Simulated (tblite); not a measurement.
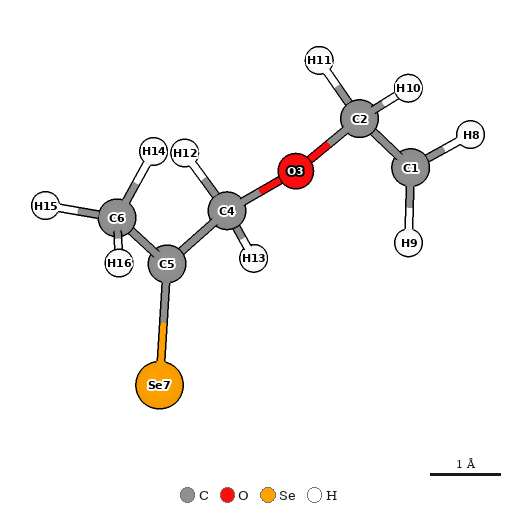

This is the input geometry for a relaxation of C5H9OSe (multiplicity 2). Style: ball-and-stick. Shown at a tilt.

Computed with GFN2-xTB geometry optimisation, gas phase in tblite 0.8.0.

```xyz
16

C    -2.6199    0.3448   -0.3790
C    -1.7285   -0.7380   -0.0146
O    -0.4640   -0.3639    0.4297
C     0.2624    0.3634   -0.5030
C     1.5666    0.6685    0.1646
C     2.4905   -0.4091    0.6346
Se    1.9151    2.4179    0.3054
H    -3.6683    0.1305   -0.5288
H    -2.3602    1.3615   -0.1024
H    -2.1745   -1.3570    0.8125
H    -1.5673   -1.4023   -0.9060
H     0.4741   -0.3185   -1.3520
H    -0.2155    1.3037   -0.7963
H     1.8882   -1.3369    0.7767
H     3.2454   -0.5340   -0.1647
H     2.9482   -0.1216    1.6119
```

### What does the optimiser find from here?

Over 172 geometry steps the energy falls by 36.7 kJ/mol. The atom that moves furthest after the best rigid fit is H14 (1.75 Å). Largest moves by element: H 1.75 Å, Se 1.54 Å, O 0.67 Å, C 0.59 Å. Among the contacts that change: C6–H14 1.115 → 1.091 Å, C1–C2 1.449 → 1.472 Å, C2–O3 1.392 → 1.413 Å, C2–H10 1.125 → 1.104 Å. Bond angles that change, for instance: H12–C4–H13 114.0° → 106.0°, O3–C4–C5 105.3° → 111.9°, C4–C5–Se7 113.8° → 119.9°. Among other motions, groups turn about C4–C5 by about 75°, C5–C6 by about 35°, C1–C2 by about 25°. The run took 0.87 s on 1 thread of Arm Neoverse V2, with other jobs on the host.

The structure at the end:

```xyz
16

C    -2.4837    0.1566    0.1527
C    -1.6144   -0.8836   -0.4213
O    -0.2505   -0.7361   -0.0825
C     0.3276    0.4081   -0.6579
C     1.7014    0.6584   -0.1379
C     2.1367   -0.1488    1.0224
Se    2.7191    1.8912   -0.8955
H    -3.4571    0.3308   -0.2585
H    -2.2075    0.6342    1.0723
H    -1.8784   -1.8818   -0.0298
H    -1.7334   -0.9273   -1.5184
H     0.3578    0.3164   -1.7575
H    -0.3017    1.2915   -0.4420
H     1.4276   -0.0271    1.8421
H     2.1139   -1.2059    0.7537
H     3.1350    0.1322    1.3466
```

After the run, drawn alike:

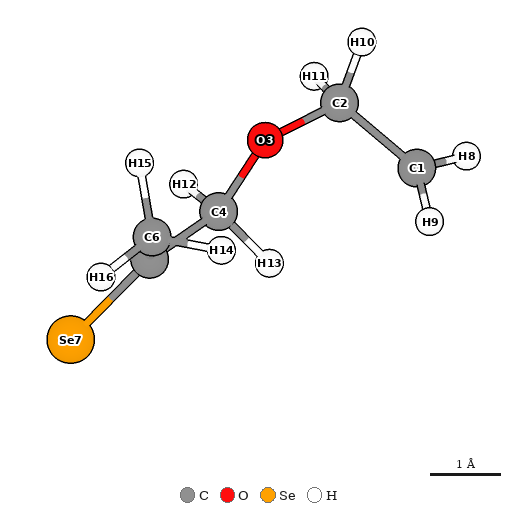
